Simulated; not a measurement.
**CH$_{2}$F$_{3}$LiSi: density, localisation and related maps**

The calculation's input:

```
crystal:
  periodic: [false, false, false]
  atoms:
    - {symbol: C, position_ang: [1.347504, -0.320730, -1.196817]}
    - {symbol: F, position_ang: [0.007918, 0.583034, 1.230911]}
    - {symbol: F, position_ang: [-1.529702, -0.733378, -0.254864]}
    - {symbol: F, position_ang: [-1.024634, 1.410908, -0.990706]}
    - {symbol: Li, position_ang: [-2.582852, 0.574214, -0.793661]}
    - {symbol: Si, position_ang: [-0.021012, 0.160838, -0.333768]}
    - {symbol: H, position_ang: [1.342993, -0.468492, -2.279355]}
    - {symbol: H, position_ang: [2.248445, -0.623566, -0.657557]}
basis:
  gaussian:
    orbitals: def2-TZVPD
output: {forces: true, orbitals: {seedname: orbitals}}
total_charge: 0
hamiltonian:
  xc: {name: PBE0}
```

Launched as:

```sh
dft run input.yaml --threads 1 --pin off --max-ram 2610MiB --events-out events.jsonl --progress --plain --runs-dir runs
```

Geometry: r2SCAN-D4/def2-SVP.

Computed with an electronic-structure code, isolated molecule in a Gaussian basis; Kohn-Sham density functional theory, functional PBE0.

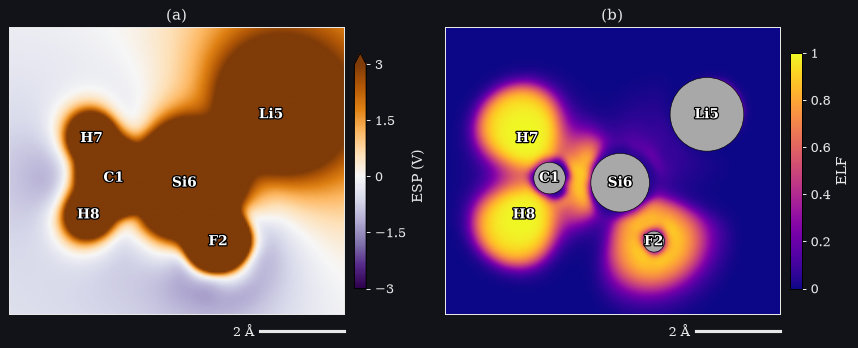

Figure 1. (a) electrostatic potential; (b) electron localisation function on the plane of atoms F2, Si6 and Li5. Grey discs cover the atomic cores in the ELF map.

Question: Interpret the plot.

Answer: The plane passes through C, F, Li, Si and H nuclei. Si–F (1.62 Å): the ELF peaks at about 0.85 in the valence shell of F, 0.6 Å from its nucleus, and is about 0.50 at the midpoint. C–Si (1.69 Å): the ELF peaks at about 0.90 between the atoms; a covalent bond. Li–Si (2.64 Å): the ELF is about 0.10 at the midpoint. C–H (1.09 Å): the ELF climbs to about 1 towards the hydrogen, as it does in any bond to H: an ordinary covalent bond to hydrogen. The ELF also peaks beside F2, away from the bonds: lone-pair regions. Outside the dense part of the molecule the potential is most negative (−1.3 V) near F2.

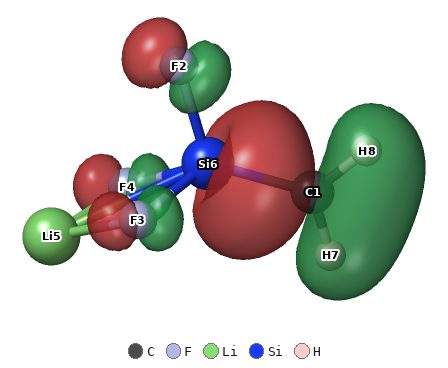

Figure 2. The HOMO−1 at ±0.1 Å⁻³ᐟ² (green and red are the two phases), seen at a tilt.

Question: What is the character of this orbital?

Answer: Its weight (Hirshfeld) is mainly on C1 (about 45 %), Si6 (about 25 %), H8 (about 10 %), H7 (about 10 %) and F2 (about 5 %). Its energy is −9.73 eV.

Time and hardware: the run behind this (8 atoms in its input) took 22 s on one thread of Arm Neoverse V1. The host was shared, and the program was a development build.
